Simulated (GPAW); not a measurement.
# B chain with an Ag atom on top of one atom: one junction, four ways to compute it

The conductance of a B chain with an Ag atom on top of one atom at zero bias, for electrons of each energy, on one geometry (GPAW), by PBE and DZP basis; PBE and SZP basis; PBE and SZ basis; LDA and DZP basis. SZ, SZP and DZP are atomic-orbital bases of growing size. The atoms stand where they were built, without relaxation. Both spins are treated alike.

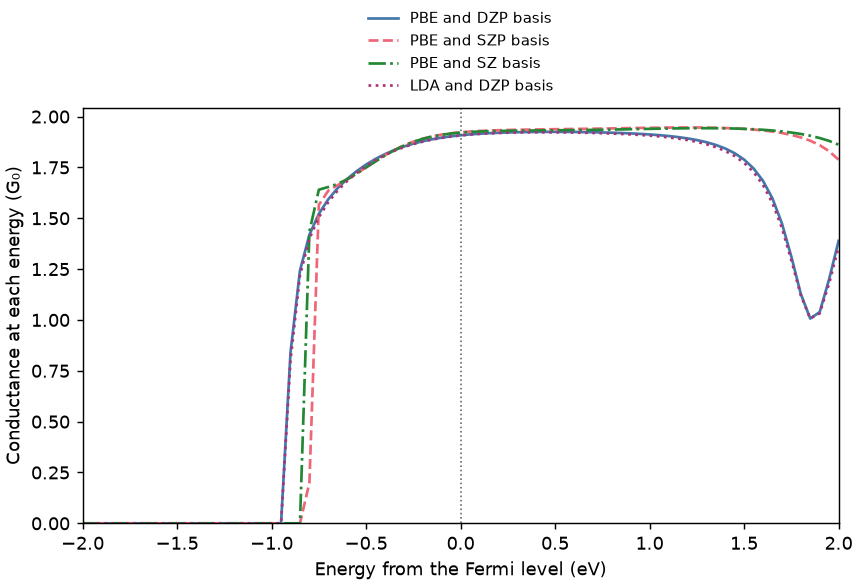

| run | conductance at the Fermi level (G₀ = 2e²/h) |
| --- | --- |
| PBE and DZP basis | 1.91 |
| PBE and SZP basis | 1.92 |
| PBE and SZ basis | 1.92 |
| LDA and DZP basis | 1.91 |

At the Fermi level the conductances lie within 1 % of each other. The largest difference from the first one anywhere in the window is 1.2 G₀.

Wall times in the study that this comes from, which may hold more runs than are used here (GPAW, transmission, AgB13, 14 atoms, k-mesh 1×1×4, transverse mesh 1×1), all on 1 thread of Arm Neoverse V1, shared host:

| level | basis | wall time |
| --- | --- | --- |
| PBE, LCAO | dzp | 39 s |
| PBE, LCAO | szp(dzp) | 29 s |
| PBE, LCAO | sz(dzp) | 18 s |
| LDA, LCAO | dzp | 33 s |
